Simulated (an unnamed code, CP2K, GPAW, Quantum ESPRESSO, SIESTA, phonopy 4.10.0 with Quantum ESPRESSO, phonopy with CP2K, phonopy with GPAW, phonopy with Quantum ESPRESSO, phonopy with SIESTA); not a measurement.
# HfO2 (P-6m2): frozen phonons in the unit cell

Is this structure of HfO2 (P-6m2) stable at the zone centre, and do the programs agree?

Main program and level: Quantum ESPRESSO 7.5; DFT LDA, scalar-relativistic, plane waves, JTH PAW pseudopotentials (first level).

## Step 1: The starting structure

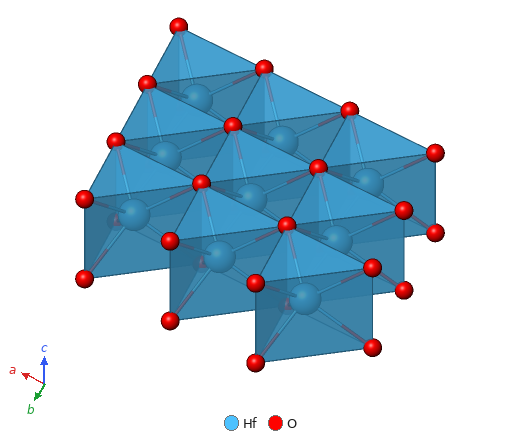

Start, viewed from a free direction; hafnium blue, oxygen red. 3×3×1 cells are drawn. Some periodic images of atoms are drawn too.

The cell holds 3 atoms: 1 Hf and 2 O. Its edges and angles: a = 3.240 Å, b = 3.240 Å, c = 20.000 Å, α = 90.0°, β = 90.0°, γ = 120.0°. Vacuum lies along c.

## Step 2: A first look

A cheap run with smearing and empty bands tells whether the crystal has a gap, which sets the smearing width and the k meshes later on.

This step: DFT LDA, scalar-relativistic, plane waves, PAW; PAW set soft_1 (unnamed code).

File input.yaml:

```yaml
crystal:
  lattice:
    - [3.24, 0.0, 0.0]
    - [-1.62, 2.80592, 0.0]
    - [0.0, 0.0, 20.0]
  atoms:
    - { symbol: Hf, position: [0.333333, 0.666667, 0.5] }
    - { symbol: O, position: [0.666667, 0.333333, 0.56125] }
    - { symbol: O, position: [0.666667, 0.333333, 0.43875] }
kpoints:
  mp_grid: { grid: [6, 6, 1] }
hamiltonian:
  xc: lda
  pseudopotentials: { kind: paw, paw: { folder: soft_1 }, xc_functional: pbe }
scf:
  occupations: { method: gaussian, width: 0.1 }
output:
  forces: true
  stress: true
  eigenvalues: true
```

The run is started by

```
$ dft run input.yaml --threads 2 --pin off --max-ram 5120MiB --backend cpu --events-out ev --progress --plain --runs-dir out
```

Numbers of over 12 decimals in the logs are rounded to 6 here.

Log:

```text
Warning: the atoms were moved onto the symmetric positions of the space group found under crystal.symmetry.tolerance 1.0e-5 (fractional; no operation is sought that the atoms, as they stand in a round, miss by more than twice it, and no atom is moved by as much as it), and the run uses the moved positions. Before a round's move an operation carried an atom to 4.32e-6 Å from where it should land, the largest such dist [...]
Engine: dft, aarch64-unknown-linux-gnu
Pseudopotentials: kind: paw
Pseudopotential: Hf, paw, valence charge 26, recommended cutoff 420 eV (normal), soft_1/Hf.paw
Pseudopotential: O, paw, valence charge 6, recommended cutoff 420 eV (normal), soft_1/O.paw
Functional definition: SPW92
  exchange = slater_x
  correlation = pw_c
Crystal: 3 atoms, lattice volume = 181.824 Å³
Basis set: ecut = 420 eV, 3643 PW (Γ)
Bands: 23, of which v1, the nominal top of the filled ones, is band 19 counted from 1 (18 counted from 0)
[...]
E_core_change = 2.650931  (= ΣΔE_core)
  E_smearing   = -0.000000  (= −TS)
  E_closure    = -0.000000  (closes the sum)
  Σ components = -16590.435569   (vs F -16590.435569, Δ=0.00e0)
--- Forces (eV/Å), atoms counted from 1 ---
  atom   1  Hf    -0.00000000    -0.00000000     0.00000000
  atom   2  O      0.00000000    -0.00000000    -2.41541664
  atom   3  O      0.00000000    -0.00000000     2.41541664
  max |Σ_I F_I| component: 4.44e-16 eV/Å
--- Stress (GPa, compression-positive) ---
       -6.784258       0.000000       0.000000
       -0.000000      -6.784258       0.000000
        0.000000       0.000000      -5.209040
  P = ⅓ Tr σ = -6.2592 GPa (-62.592 kbar)
--- Band table (eV; the first three rows and the last of 7) ---
  k-point 0: bands = [... 15 lower, -7.0524, -5.8810, -5.8810, -4.5138, -1.3012, 0.0522, 0.8697, 0.8697]
  k-point 1: bands = [... 15 lower, -6.7449, -6.2106, -6.1618, -4.4085, -1.4270, 0.5301, 1.0336, 1.0346]
  k-point 2: bands = [... 15 lower, -6.7667, -6.6494, -6.1431, -4.4298, -2.2969, 1.2109, 1.3634, 1.6094]
  k-point 6: bands = [... 15 lower, -6.8620, -6.8456, -5.7927, -4.6005, -2.4964, 0.0031, 2.0672, 3.0170]
[key lines of the parts left out:]
SCF converged after 10 iterations
Free energy (F): -16590.435569 eV
Fermi energy:    -3.452117 eV
```

The job ended after 1.3 s (2 threads of Arm Neoverse V2, shared host; peak memory 0.34 GiB; 2.5 s of CPU time).

Numbers from this step:

| Property | Result |
| --- | --- |
| gap on the k-mesh | 1.871 eV |
| area per atom | 3.03 Å² |

A gap of 1.9 eV opens on this mesh, so the crystal is taken as an insulator.

## Step 3: The level's own cell, Quantum ESPRESSO LDA

A level has its own equilibrium cell, which is sought here; levels that aren't relaxed below take the first one's cell. Plane waves with JTH PAW potentials: the basis doesn't move with the atoms and converges with the cutoff.

This step: DFT LDA, scalar-relativistic, plane waves, JTH PAW pseudopotentials (Quantum ESPRESSO 7.5).

File relax.py:

```python
import os
import numpy as np
from ase.io import read, write
from ase.calculators.espresso import Espresso, EspressoProfile
from ase.constraints import FixSymmetry
from ase.optimize import BFGS
from ase.filters import FrechetCellFilter

def calculator(label):
    return Espresso(profile=EspressoProfile(command='mpirun -n 2 pw.x -nk 2', pseudo_dir=os.path.abspath('pseudo')), directory=label,
                    pseudopotentials={'Hf': 'Hf.upf', 'O': 'O.upf'}, kpts=(9, 9, 1),
                    input_data=dict(ecutwfc=68.0, ecutrho=340.0, occupations='smearing', smearing='gaussian', degauss=0.002, conv_thr=1e-10,
                                    mixing_beta=0.7, electron_maxstep=200, tprnfor=True, tstress=True))

atoms = read('POSCAR')
atoms.set_constraint(FixSymmetry(atoms, symprec=1e-3))
atoms.calc = calculator('relax')
opt = BFGS(FrechetCellFilter(atoms, mask=[1, 1, 0, 0, 0, 1]), trajectory='relax.traj')
if not opt.run(fmax=0.002, steps=80):
    raise RuntimeError('relaxation not converged')
print('cell', atoms.cell.cellpar().round(4), 'volume per atom', round(atoms.get_volume() / len(atoms), 4))
```

File POSCAR:

```
Hf O 
 1.0000000000000000
     3.2400000000000002    0.0000000000000000    0.0000000000000000
    -1.6200000000000001    2.8059200000000000    0.0000000000000000
     0.0000000000000000    0.0000000000000000   20.0000000000000000
 Hf  O  
   1   2
Direct
  0.3333330000000000  0.6666670000000000  0.5000000000000000
  0.6666670000000000  0.3333330000000000  0.5612500000000001
  0.6666670000000000  0.3333330000000000  0.4387500000000000
```

The run is started by

```
$ python relax.py
```

Log:

```text
[clock times left out]
Step          Energy          fmax
BFGS:    0   -10339.793454        2.693566
BFGS:    1   -10340.132151        2.185800
BFGS:    2   -10340.448364        1.675323
BFGS:    3   -10340.507435        0.533360
BFGS:    4   -10340.520846        0.376065
BFGS:    5   -10340.533648        0.014519
BFGS:    6   -10340.533655        0.001171
cell [  3.0509   3.0509  20.      90.      90.     120.    ] volume per atom 53.7409
```

The steps of the relaxation:

| step | energy less that of the first step (eV) | largest force (eV/Å) | volume (Å³) |
| --- | --- | --- | --- |
| 1 | 0.0000 | 2.5137 | 181.82 |
| 2 | -0.3387 | 1.6885 | 177.22 |
| 3 | -0.6549 | 1.6753 | 162.93 |
| 4 | -0.7140 | 0.3641 | 165.53 |
| 5 | -0.7274 | 0.2599 | 164.25 |
| 6 | -0.7402 | 0.0145 | 161.22 |
| 7 | -0.7402 | 0.0012 | 161.22 |

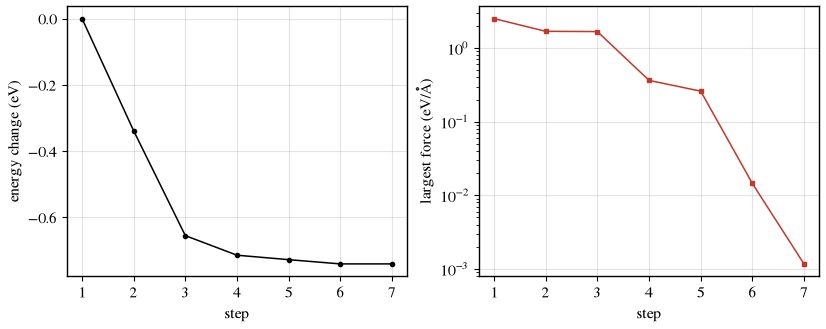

Energy and largest force along the relaxation.

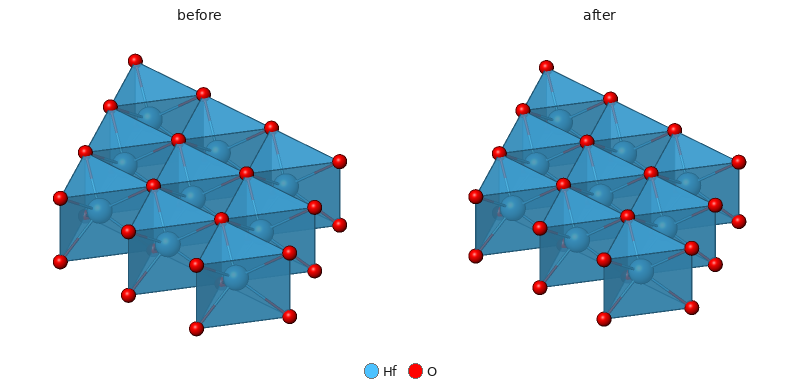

Before and after, at one scale.

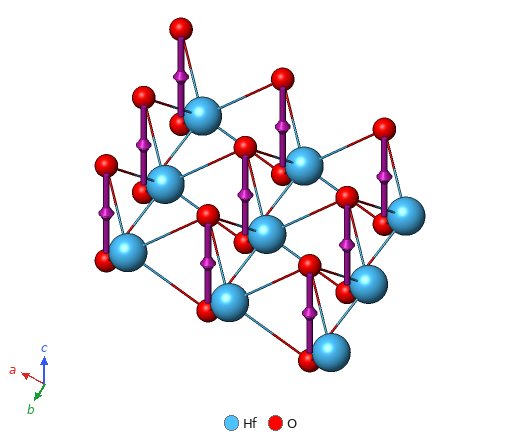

Displacements in the relaxation, exaggerated, measured against the changing cell; the longest in the cell stands for 0.08 Å. 3×3×1 cells are drawn.

| cell as run | before | after | change |
| --- | --- | --- | --- |
| a (Å) | 3.240 | 3.051 | -5.8 % |
| b (Å) | 3.240 | 3.051 | -5.8 % |

The atoms that moved most (Å, along periodic axes as changes of fractional coordinates times the final cell, across vacuum about the mean position):

| atom | dx | dy | dz | length |
| --- | --- | --- | --- | --- |
| O2 | 0.000 | 0.000 | -0.080 | 0.080 |
| O3 | 0.000 | 0.000 | 0.080 | 0.080 |

Final coordinates:

```cif
data_structure
_symmetry_space_group_name_H-M 'P 1'
_symmetry_Int_Tables_number 1
_cell_length_a 3.0509
_cell_length_b 3.0509
_cell_length_c 20.0000
_cell_angle_alpha 90.000
_cell_angle_beta 90.000
_cell_angle_gamma 120.000
_cell_volume 161.22
loop_
_atom_site_label
_atom_site_type_symbol
_atom_site_fract_x
_atom_site_fract_y
_atom_site_fract_z
_atom_site_occupancy
Hf1 Hf 0.33333 0.66667 0.50000 1
O2 O 0.66667 0.33333 0.55723 1
O3 O 0.66667 0.33333 0.44277 1
```

Worked out from the results:

| Property | Result |
| --- | --- |
| area per atom | 2.687 Å² |

The cutoff is raised for this step, since the stress converges more slowly than the forces and a low one would shrink the cell.

## Step 4: Forces on displaced atoms, Quantum ESPRESSO LDA (own cell)

At the zone centre all cells move alike, so single atoms of the unit cell are moved, by 0.02 Å along the few directions that symmetry leaves unlike. In this tall cell the chosen directions point almost along c, so the in-plane shifts are only some thousandths of an Å and the in-plane and shear modes carry more noise.

File forces.py:

```python
import os
import numpy as np
from ase.io import read, write
from ase.calculators.espresso import Espresso, EspressoProfile
from glob import glob

def calculator(label):
    return Espresso(profile=EspressoProfile(command='mpirun -n 2 pw.x -nk 2', pseudo_dir=os.path.abspath('pseudo')), directory=label,
                    pseudopotentials={'Hf': 'Hf.upf', 'O': 'O.upf'}, kpts=(9, 9, 1),
                    input_data=dict(ecutwfc=50.0, ecutrho=250.0, occupations='smearing', smearing='gaussian', degauss=0.002, conv_thr=1e-10,
                                    mixing_beta=0.7, electron_maxstep=200, tprnfor=True, tstress=False))

forces = []
for name in sorted(glob('POSCAR-*')):
    atoms = read(name, format='vasp')
    atoms.calc = calculator(name.replace('POSCAR', 'disp'))
    forces.append(atoms.get_forces())
    print(name, 'energy', round(atoms.get_potential_energy(), 6), 'eV  largest force', round(float(abs(forces[-1]).max()), 5), 'eV/A', flush=True)
np.save('forces.npy', np.array(forces))
```

File POSCAR:

```
Hf O 
 1.0000000000000000
     3.0509342947592222    0.0000000000000000    0.0000000000000000
    -1.5254671223796110    2.6421866189724037    0.0000000000000000
     0.0000000000000000    0.0000000000000000   20.0000000000000000
 Hf  O  
   1   2
Direct
  0.3333333333333334  0.6666666666666666  0.5000000000000000
  0.6666666666666666  0.3333333333333334  0.5572309000000000
  0.6666666666666666  0.3333333333333334  0.4427691000000000
```

File displace.py:

```python
import phonopy
from phonopy.interface.calculator import read_crystal_structure, write_supercells_with_displacements

cell, info = read_crystal_structure('POSCAR', interface_mode='vasp')
ph = phonopy.Phonopy(cell, supercell_matrix=[1, 1, 1], primitive_matrix='P')
ph.generate_displacements(distance=0.02)
write_supercells_with_displacements('vasp', ph.supercell, ph.supercells_with_displacements)
ph.save('phonopy_disp.yaml')
print(len(ph.supercells_with_displacements), 'displaced supercells of', len(ph.supercell), 'atoms')
```

The run is started by

```
$ python displace.py
$ python forces.py
```

Log:

```text
POSCAR-001 energy -10340.474786 eV  largest force 0.62363 eV/A
POSCAR-002 energy -10340.47664 eV  largest force 0.44301 eV/A
POSCAR-003 energy -10340.476411 eV  largest force 0.46465 eV/A
```

The largest force components lie between 0.44 and 0.62 eV/Å. The forces are taken at 50 Ry, well under the cutoff of the relaxation, so they carry a larger basis error.

## Step 5: Force constants by phonopy, Quantum ESPRESSO LDA (own cell)

Forces over shifts give the constants, symmetry fills in the rest, and the drift of the forces is removed so that the acoustic modes vanish at Γ.

File phonons.py:

```python
import numpy as np
import phonopy

ph = phonopy.load('phonopy_disp.yaml', produce_fc=False, is_nac=False)
f = np.load('forces.npy')
ph.forces = f - f.mean(axis=1, keepdims=True)
ph.produce_force_constants()
ph.symmetrize_force_constants()
ph.run_qpoints([[0, 0, 0]])
print('THz', np.round(ph.qpoints.frequencies[0], 3))
ph.set_irreps([0, 0, 0], degeneracy_tolerance=0.05)
ph.show_irreps()
```

The run is started by

```
$ python phonons.py
```

Log:

```text
THz [-4.804 -4.804 -0.     0.     0.    12.014 12.014 16.856 21.455]

-------------------------------
  Irreducible representations
-------------------------------
q-point: [0. 0. 0.]
Point group: -6m2
Point group at q-point: -6m2

Original rotation matrices:

     1         2         3         4         5         6
 --------  --------  --------  --------  --------  --------
  1  0  0  -1  1  0   0 -1  0   1  0  0  -1  1  0   0 -1  0
  0  1  0  -1  0  0   1 -1  0   0  1  0  -1  0  0   1 -1  0
  0  0  1   0  0 -1   0  0  1   0  0 -1   0  0  1   0  0 -1

     7         8         9        10        11        12
 --------  --------  --------  --------  --------  --------
  0 -1  0   1  0  0  -1  1  0   0 -1  0   1  0  0  -1  1  0
 -1  0  0   1 -1  0   0  1  0  -1  0  0   1 -1  0   0  1  0
  0  0 -1   0  0  1   0  0 -1   0  0  1   0  0 -1   0  0  1

Transformation matrix:

 1.000  0.000  0.000
 0.000  1.000  0.000
 0.000  0.000  1.000

Rotation matrices after transformation matrix:

     E        S3        C3        sgh       C3        S3
 --------  --------  --------  --------  --------  --------
  1  0  0  -1  1  0   0 -1  0   1  0  0  -1  1  0   0 -1  0
  0  1  0  -1  0  0   1 -1  0   0  1  0  -1  0  0   1 -1  0
  0  0  1   0  0 -1   0  0  1   0  0 -1   0  0  1   0  0 -1

    C'2       sgv       C'2       sgv       C'2       sgv
 --------  --------  --------  --------  --------  --------
  0 -1  0   1  0  0  -1  1  0   0 -1  0   1  0  0  -1  1  0
 -1  0  0   1 -1  0   0  1  0  -1  0  0   1 -1  0   0  1  0
  0  0 -1   0  0  1   0  0 -1   0  0  1   0  0 -1   0  0  1

Character table:

  1 (  -4.804): E''
    ( 2,   0.0) ( 1,   0.0) ( 1, 180.0) ( 2, 180.0) ( 1, 180.0) ( 1,   0.0)
    ( 0,   0.0) ( 0,   0.0) ( 0,   0.0) ( 0,   0.0) ( 0,   0.0) ( 0,   0.0)

  3 (  -0.000): Not found. Try adjusting tolerance value in IRREPS.
    ( 3,   0.0) ( 2, 180.0) ( 0,   0.0) ( 1,   0.0) ( 0,   0.0) ( 2, 180.0)
    ( 1, 180.0) ( 1,   0.0) ( 1, 180.0) ( 1,   0.0) ( 1, 180.0) ( 1,   0.0)

  6 (  12.014): E'
    ( 2,   0.0) ( 1, 180.0) ( 1, 180.0) ( 2,   0.0) ( 1, 180.0) ( 1, 180.0)
    ( 0,   0.0) ( 0,   0.0) ( 0,   0.0) ( 0,   0.0) ( 0,   0.0) ( 0,   0.0)

  8 (  16.856): A2''
    ( 1,   0.0) ( 1, 180.0) ( 1,   0.0) ( 1, 180.0) ( 1,   0.0) ( 1, 180.0)
    ( 1, 180.0) ( 1,   0.0) ( 1, 180.0) ( 1,   0.0) ( 1, 180.0) ( 1,   0.0)

  9 (  21.455): A1'
    ( 1,   0.0) ( 1,   0.0) ( 1,   0.0) ( 1,   0.0) ( 1,   0.0) ( 1,   0.0)
    ( 1,   0.0) ( 1,   0.0) ( 1,   0.0) ( 1,   0.0) ( 1,   0.0) ( 1,   0.0)
```

Numbers from this step:

| Item | Value |
| --- | --- |
| highest optical zone-centre mode (no LO-TO term) | 715.7 cm⁻¹ |
| lowest optical zone-centre mode | -160.3 cm⁻¹ |

No LO-TO term; unit eigenvectors of the mass-weighted matrix. Modes at Γ, with each element's share of the kinetic energy (negative means imaginary):

| mode | frequency (cm⁻¹) | Hf % | O % |
| --- | --- | --- | --- |
| 1 | -160.3 | 0 | 100 |
| 2 | -160.3 | 0 | 100 |
| 3 | 0.0 | 85 | 15 |
| 4 | 0.0 | 85 | 15 |
| 5 | 0.0 | 85 | 15 |
| 6 | 400.7 | 15 | 85 |
| 7 | 400.7 | 15 | 85 |
| 8 | 562.2 | 15 | 85 |
| 9 | 715.7 | 0 | 100 |

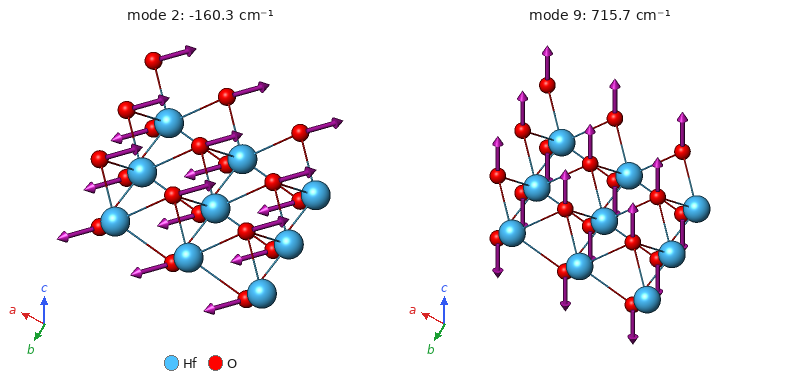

Displacement patterns of modes 2 and 9 at Γ; arrows are exaggerated. 3×3×1 cells are drawn.

The lowest optical mode at Γ is imaginary, 160i cm⁻¹.

## Step 6: Relaxing the cell, GPAW LDA

A level has its own equilibrium cell, which is sought here; levels that aren't relaxed below take the first one's cell. Plane waves don't move with the atoms and converge with the cutoff; the PAW setups add fixed atomic parts.

This step: DFT LDA, scalar-relativistic, plane waves, GPAW PAW setups (GPAW 26.7.0).

File relax.py:

```python
import os
import numpy as np
from ase.io import read, write
from gpaw import GPAW, PW, FermiDirac
from ase.constraints import FixSymmetry
from ase.optimize import BFGS
from ase.filters import FrechetCellFilter

def calculator(label):
    return GPAW(mode=PW(850), xc='LDA', kpts={'size': (9, 9, 1), 'gamma': True}, occupations=FermiDirac(0.01),
                convergence={'forces': 1e-4, 'density': 1e-7}, maxiter=200, txt=label + '.txt')

atoms = read('POSCAR')
atoms.set_constraint(FixSymmetry(atoms, symprec=1e-3))
atoms.calc = calculator('relax')
opt = BFGS(FrechetCellFilter(atoms, mask=[1, 1, 0, 0, 0, 1]), trajectory='relax.traj')
if not opt.run(fmax=0.002, steps=80):
    raise RuntimeError('relaxation not converged')
print('cell', atoms.cell.cellpar().round(4), 'volume per atom', round(atoms.get_volume() / len(atoms), 4))
```

POSCAR is that of step 4.

The run is started by

```
$ mpirun -n 2 gpaw python relax.py
```

Log:

```text
[clock times left out]
Step          Energy          fmax
BFGS:    0      -28.476791        0.154601
BFGS:    1      -28.477855        0.102750
BFGS:    2      -28.478491        0.028696
BFGS:    3      -28.478538        0.024597
BFGS:    4      -28.478605        0.004943
BFGS:    5      -28.478605        0.000704
cell [  3.0591   3.0591  20.      90.      90.     120.    ] volume per atom 54.0287
cell [  3.0591   3.0591  20.      90.      90.     120.    ] volume per atom 54.0287
```

The steps of the relaxation:

| step | energy less that of the first step (eV) | largest force (eV/Å) | volume (Å³) |
| --- | --- | --- | --- |
| 1 | 0.0000 | 0.1546 | 161.22 |
| 2 | -0.0011 | 0.0754 | 161.45 |
| 3 | -0.0017 | 0.0258 | 161.85 |
| 4 | -0.0017 | 0.0246 | 161.92 |
| 5 | -0.0018 | 0.0049 | 162.09 |
| 6 | -0.0018 | 0.0007 | 162.09 |

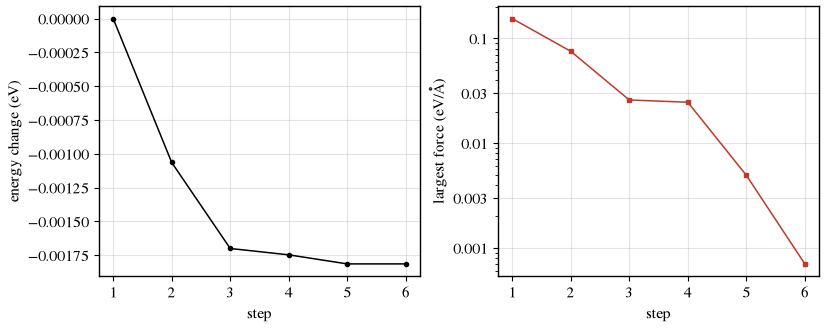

Energy and largest force along the relaxation.

| cell as run | before | after | change |
| --- | --- | --- | --- |
| a (Å) | 3.051 | 3.059 | +0.3 % |
| b (Å) | 3.051 | 3.059 | +0.3 % |

Final coordinates:

```cif
data_structure
_symmetry_space_group_name_H-M 'P 1'
_symmetry_Int_Tables_number 1
_cell_length_a 3.0591
_cell_length_b 3.0591
_cell_length_c 20.0000
_cell_angle_alpha 90.000
_cell_angle_beta 90.000
_cell_angle_gamma 120.000
_cell_volume 162.09
loop_
_atom_site_label
_atom_site_type_symbol
_atom_site_fract_x
_atom_site_fract_y
_atom_site_fract_z
_atom_site_occupancy
Hf1 Hf 0.33333 0.66667 0.50000 1
O2 O 0.66667 0.33333 0.55741 1
O3 O 0.66667 0.33333 0.44259 1
```

Worked out from the results:

- area per atom: 2.701 Å²

The cutoff is raised for this step, since the stress converges more slowly than the forces and a low one would shrink the cell.

## Step 7: Forces on displaced atoms, GPAW LDA (own cell)

In this tall cell the chosen directions point almost along c, so the in-plane shifts are only some thousandths of an Å and the in-plane and shear modes carry more noise.

File forces.py:

```python
import os
import numpy as np
from ase.io import read, write
from gpaw import GPAW, PW, FermiDirac
from glob import glob
from ase.parallel import parprint, world

def calculator(label):
    return GPAW(mode=PW(650), xc='LDA', kpts={'size': (9, 9, 1), 'gamma': True}, occupations=FermiDirac(0.01),
                convergence={'forces': 1e-4, 'density': 1e-7}, maxiter=200, txt=label + '.txt')

forces = []
for name in sorted(glob('POSCAR-*')):
    atoms = read(name, format='vasp')
    atoms.calc = calculator(name.replace('POSCAR', 'disp'))
    forces.append(atoms.get_forces())
    parprint(name, 'energy', round(atoms.get_potential_energy(), 6), 'eV  largest force', round(float(abs(forces[-1]).max()), 5), 'eV/A', flush=True)
if world.rank == 0:
    np.save('forces.npy', np.array(forces))
```

File POSCAR:

```
Hf O 
 1.0000000000000000
     3.0590925976161278    0.0000000000000000    0.0000000000000000
    -1.5295462988080639    2.6492519020644942    0.0000000000000000
     0.0000000000000000    0.0000000000000000   20.0000000000000000
 Hf  O  
   1   2
Direct
  0.3333333333333333  0.6666666666666666  0.5000000000000000
  0.6666666666666666  0.3333333333333333  0.5574137000000000
  0.6666666666666666  0.3333333333333333  0.4425863000000000
```

displace.py is that of step 4.

The run is started by

```
$ python displace.py
$ mpirun -n 2 gpaw python forces.py
```

Log:

```text
POSCAR-001 energy -28.403659 eV  largest force 0.61822 eV/A
POSCAR-002 energy -28.405313 eV  largest force 0.45198 eV/A
POSCAR-003 energy -28.405312 eV  largest force 0.46166 eV/A
```

Worked out from the results:

```
net force left over, by displaced cell : 0, 0.00645, 0.00592 eV/Å
```

The largest force components lie between 0.45 and 0.62 eV/Å. The forces are taken at 650 eV, well under the cutoff of the relaxation, so they carry a larger basis error.

[end of part 1 of 3]

[Host names and launcher messages were left out of these logs when they were recorded.]

[Logs are printed without paths, hosts, clocks, repeated set-up lines and the standing remarks that a program may print on its own settings, such as how far it seeks lower states.]

[Hosts, paths, dates, database ids (printed as entryN), source tags and the programs' standing remarks are cut or masked in the printed files.]
